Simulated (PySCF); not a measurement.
**CHgO$_{3}$: density, localisation and related maps**

```xyz
5

Hg    0.4598    0.0000   -0.9138
O     0.8139    0.0000    1.2629
O    -1.4547    0.0000    1.6746
C    -0.3114    0.0000    2.0216
O     0.3479    0.0000    3.1035
```

Core potentials replace the inner electrons of Hg.

These are results of RKS PBE0, Hg def2-SVP with ECP60, O def2-SVP, C def2-SVP; non-relativistic Hamiltonian with scalar-relativistic core potentials where named; density fitting in PySCF, not measurements.

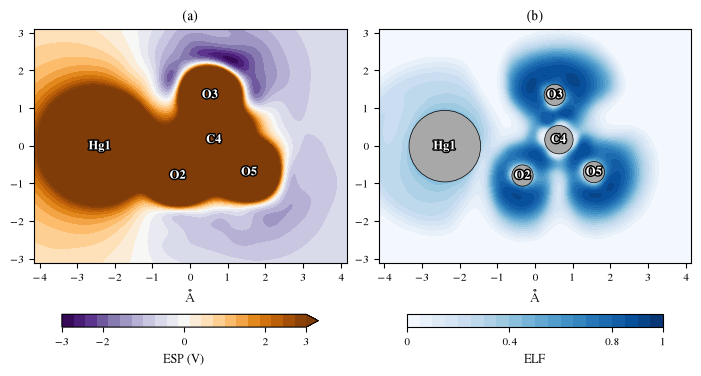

Figure 1. (a) electrostatic potential; (b) electron localisation function on the molecular plane. Grey discs cover the atomic cores in the ELF map.

Question: Interpret the plot.

Answer: Atoms in the plane: Hg, O and C.
C–O (1.19 Å): the ELF peaks at about 0.85 between the atoms (a short, multiple covalent bond).
Hg–O (2.21 Å): the ELF is about 0.20 at the midpoint.
C–O (1.27 Å): the ELF peaks at about 0.85 between the atoms, as expected for a short, strongly polar bond.
C–O (1.36 Å): the ELF peaks at about 0.85 between the atoms, as expected for a polar covalent bond.
The ELF also peaks beside O2, O5 and O3, away from the bonds: lone-pair regions.
In this plane, outside the dense part of the molecule, the potential is most negative (−2.8 V) near O3.

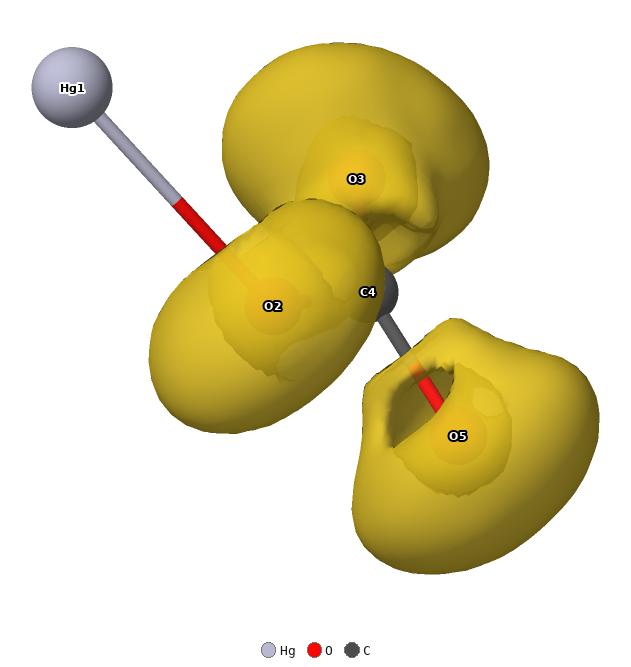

Figure 2. Isosurface of the ELF at 0.75 (yellow), seen at an oblique angle. Only the valence region is drawn (cores and ρ < 0.01 e/Å³ removed).

Question: Describe the localisation domains.

Answer: The surface consists of three regions on O in which the atom's valence shell and bonds are merged.

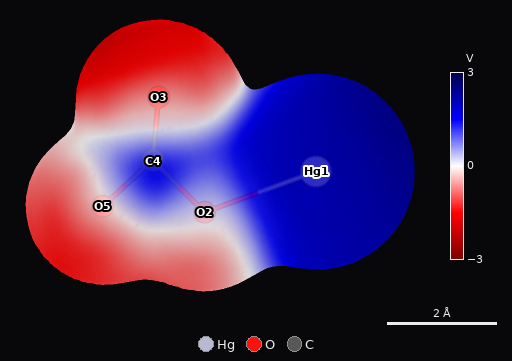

Figure 3. The molecular electrostatic potential painted on the density surface at 0.004 e/bohr³, seen across its widest extent; the colour scale runs from red (negative) to blue (positive).

Question: Describe the electrostatic potential map.

Answer: The most negative region (about −1.9 V) lies over O3, the most positive (about +2.4 V) over Hg1. O3 is a likely acceptor of a hydrogen bond.

Question: What dipole moment does the calculation give?

Answer: Its dipole moment is 5.14 D.

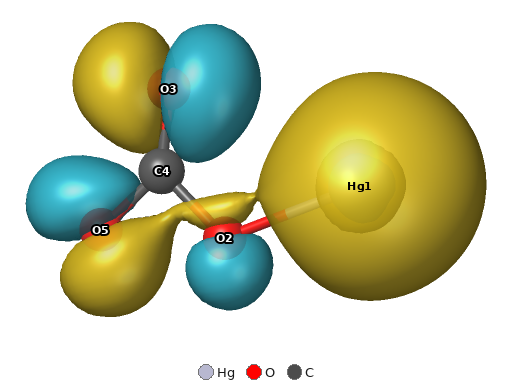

Figure 4. The HOMO at ±0.08 Å⁻³ᐟ² (yellow and cyan are the two phases), seen at a tilt.

Question: Where does this orbital lie, and at what energy?

Answer: By Hirshfeld shares it lies mainly on Hg1 (about 35 %), O3 (about 30 %) and O5 (about 20 %); it is symmetric in the molecular plane (an in-plane orbital: σ, lone-pair or in-plane π type). Its energy is −7.97 eV.

Timing: the PySCF run behind this (5 atoms in its input) took 7.6 s (wall time) on 2 threads of Arm Neoverse V2. The host was shared with other jobs.
